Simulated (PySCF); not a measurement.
## C3H7Cl: a changed input and its effect

System: C3H7Cl (1-chloropropane), SMILES CCCCl.
Method of run 1: GIAO PBE0/pcSseg-1 NMR shielding, non-relativistic, gas phase (PySCF 2.14.0).

The geometry comes from this level: GFN2-xTB. Text and figures count atoms from 1; the logs count them from 0 in places.

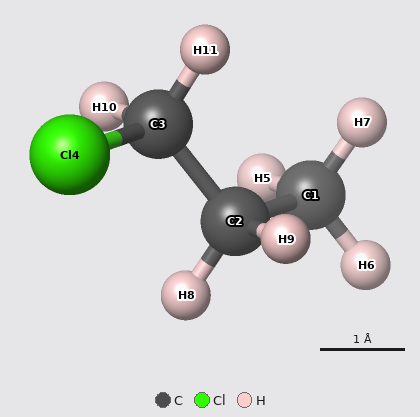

Figure 1. The input geometry (ball-and-stick view, seen at a tilt; atoms are numbered from 1 in the order of the input).

Input, run 1:
```
{"job": {"kind": "nmr", "xc": "PBE0", "basis": "pcSseg-1"}, "charge": 0, "multiplicity": 1}
C     -1.273753    -0.033571     0.407028
C     -0.017501    -0.505820    -0.316475
C      1.128743     0.465243    -0.089638
Cl     2.600744    -0.085586    -0.935833
H     -1.094777     0.039671     1.477272
H     -2.087394    -0.734715     0.241688
H     -1.581526     0.943408     0.041558
H      0.269282    -1.494129     0.047122
H     -0.214855    -0.586547    -1.386780
H      1.382886     0.538955     0.967989
H      0.893575     1.455762    -0.479896
```

The first line tells a small driver script what to run in PySCF; the rest is the geometry in Å.

Launched with:
```bash
OMP_NUM_THREADS=1 python <driver script> task.json out
```

Hardware: 1 CPU thread, shared host.

Output (run 1):
```
coarse grid: 9224 points
cycle   1  E = -578.3538769306  dE =  1.846e-01  |g| = 3.010e-01  |ddm| = 2.699e+00
cycle   2  E = -578.3552494844  dE = -1.373e-03  |g| = 3.108e-01  |ddm| = 5.735e-01
cycle   3  E = -578.3790227173  dE = -2.377e-02  |g| = 2.999e-02  |ddm| = 2.637e-01
cycle   4  E = -578.3792066063  dE = -1.839e-04  |g| = 1.335e-02  |ddm| = 3.908e-02
cycle   5  E = -578.3792450112  dE = -3.840e-05  |g| = 2.682e-03  |ddm| = 1.196e-02
cycle   6  E = -578.3792464227  dE = -1.411e-06  |g| = 1.439e-03  |ddm| = 4.013e-03
final grid: 82976 points
cycle   7  E = -578.4025675646  dE = -2.284e-05  |g| = 8.435e-03  |ddm| = 1.824e-02
cycle   8  E = -578.4025575229  dE =  1.004e-05  |g| = 1.039e-02  |ddm| = 1.470e-02
cycle   9  E = -578.4025852377  dE = -2.771e-05  |g| = 9.008e-04  |ddm| = 8.878e-03
cycle  10  E = -578.4025853936  dE = -1.559e-07  |g| = 1.897e-04  |ddm| = 1.084e-03
cycle  11  E = -578.4025854019  dE = -8.339e-09  |g| = 4.506e-05  |ddm| = 1.625e-04
cycle  12  E = -578.4025854024  dE = -4.669e-10  |g| = 9.459e-06  |ddm| = 4.625e-05
converged SCF energy = -578.4025854024

GIAO shielding tensors (ppm)
atom      isotropic    diamagn.    paramagn.     s11        s22        s33       span
  0 C      172.695     247.290     -74.595    163.305    166.272    188.508     25.203
  1 C      154.773     247.224     -92.450    135.765    154.685    173.869     38.104
  2 C      135.074     246.082    -111.007    103.292    133.454    168.478     65.186
  3 Cl     853.993    1145.455    -291.462    676.918    796.155   1088.907    411.989
  4 H       30.899      30.053       0.847     26.631     29.045     37.022     10.391
  5 H       30.426      29.028       1.398     25.879     27.655     37.744     11.864
  6 H       30.896      30.047       0.849     26.627     29.035     37.026     10.399
  7 H       29.978      30.387      -0.409     25.268     30.320     34.346      9.078
  8 H       29.980      30.387      -0.407     25.276     30.320     34.345      9.069
  9 H       28.337      29.453      -1.116     22.456     28.924     33.630     11.174
 10 H       28.335      29.449      -1.114     22.453     28.922     33.630     11.177
```

For run 2 the input was changed thus:
```diff
-"basis": "pcSseg-1"
+"basis": "STO-3G"
+"pop": false
+"scf": {"damp": 0.3}
```

What does this change do to the results?

The total energy of run 2 is 3983.2 kcal/mol higher, which measures the change of settings and not a stability. The HOMO goes from −8.31 to −6.45 eV. The LUMO goes from 0.86 to 4.67 eV. The dipole moment goes from 2.26 to 2.37 D. Of all shieldings, the largest change is that of Cl4, by +150.2 ppm. The SCF takes 7 iterations against 12. The basis functions go from 110 to 31.

Output (run 2):
```
final grid: 82976 points
cycle   1  E = -572.0308743706  dE = -1.124e-01  |g| = 2.239e-01  |ddm| = 3.808e+00
cycle   2  E = -572.0413557136  dE = -1.048e-02  |g| = 2.011e-01  |ddm| = 7.502e-01
cycle   3  E = -572.0548170334  dE = -1.346e-02  |g| = 1.975e-02  |ddm| = 3.082e-01
cycle   4  E = -572.0549442945  dE = -1.273e-04  |g| = 3.816e-03  |ddm| = 3.256e-02
cycle   5  E = -572.0549483283  dE = -4.034e-06  |g| = 1.159e-03  |ddm| = 6.668e-03
cycle   6  E = -572.0549488104  dE = -4.821e-07  |g| = 4.543e-05  |ddm| = 1.872e-03
cycle   7  E = -572.0549488111  dE = -6.997e-10  |g| = 1.666e-05  |ddm| = 8.997e-05
converged SCF energy = -572.0549488111

GIAO shielding tensors (ppm)
atom      isotropic    diamagn.    paramagn.     s11        s22        s33       span
  0 C      217.143     244.230     -27.087    210.167    210.290    230.970     20.803
  1 C      208.139     243.338     -35.199    194.397    207.813    222.208     27.811
  2 C      188.901     245.251     -56.350    159.943    186.496    220.263     60.320
  3 Cl    1004.155    1126.404    -122.249    934.372    966.705   1111.388    177.016
  4 H       32.324      30.875       1.449     27.012     30.056     39.904     12.892
  5 H       31.960      29.800       2.160     26.585     28.450     40.844     14.259
  6 H       32.322      30.869       1.453     27.012     30.045     39.910     12.898
  7 H       31.576      30.747       0.829     25.258     30.964     38.507     13.249
  8 H       31.578      30.746       0.832     25.263     30.964     38.508     13.244
  9 H       30.631      30.436       0.194     24.078     30.420     37.394     13.316
 10 H       30.628      30.431       0.198     24.077     30.418     37.391     13.314
```

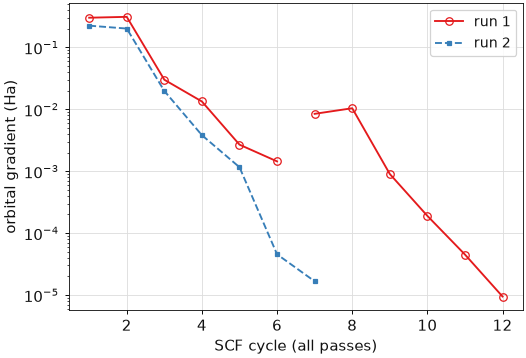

Figure 2. Convergence of the two runs: orbital gradient against the SCF cycle. A break in a curve parts two SCF passes (coarse and final grid). Run 1 takes 12 cycles in all, and run 2 takes 7.

The two runs side by side:

| quantity | run 1 | run 2 |
| --- | --- | --- |
| outcome | converged | converged |
| total energy (hartree) | −578.402585 | −572.054949 |
| HOMO (eV) | −8.31 | −6.45 |
| LUMO (eV) | 0.86 | 4.67 |
| dipole moment (D) | 2.26 | 2.37 |
| shielding of C1 (ppm) | 172.7 | 217.1 |
| shielding of C2 (ppm) | 154.8 | 208.1 |
| shielding of C3 (ppm) | 135.1 | 188.9 |
| shielding of Cl4 (ppm) | 854.0 | 1004.2 |
| shielding of H8 (ppm) | 30.0 | 31.6 |
| shielding of H10 (ppm) | 28.3 | 30.6 |
| shielding of H11 (ppm) | 28.3 | 30.6 |
| SCF iterations | 12 | 7 |
| basis functions | 110 | 31 |
| wall time (shared host) | 21 s | 4.9 s |
